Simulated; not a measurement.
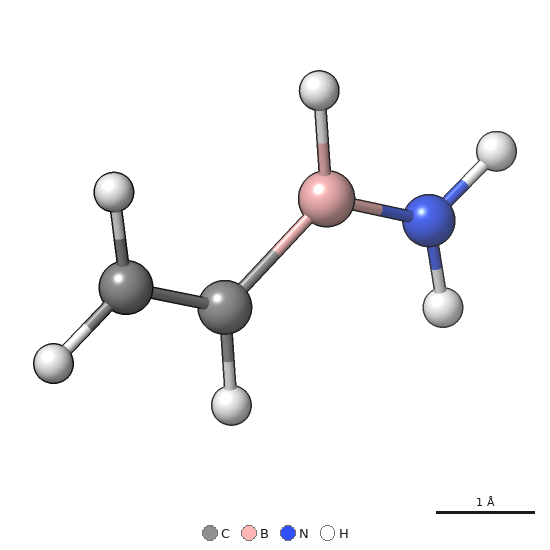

(Drawn from a calculation with the program.)

Rendered structure (ball-and-stick style). Every bond is drawn as one stick, whatever its order.

Describe the molecule.

It has 10 atoms: 2 carbon, 6 hydrogen, 1 boron and 1 nitrogen (C2H6BN). The point group is Cs. All atoms lie on one plane. Coordination: 2 C trigonal planar; 1 B trigonal planar; 1 N trigonal planar.

Cost: the run behind this (10 atoms in its input) needed 14 s (wall time) on 2 threads of Intel Xeon Platinum 8375C. The host was shared, so the time is rough. The program was a development build.
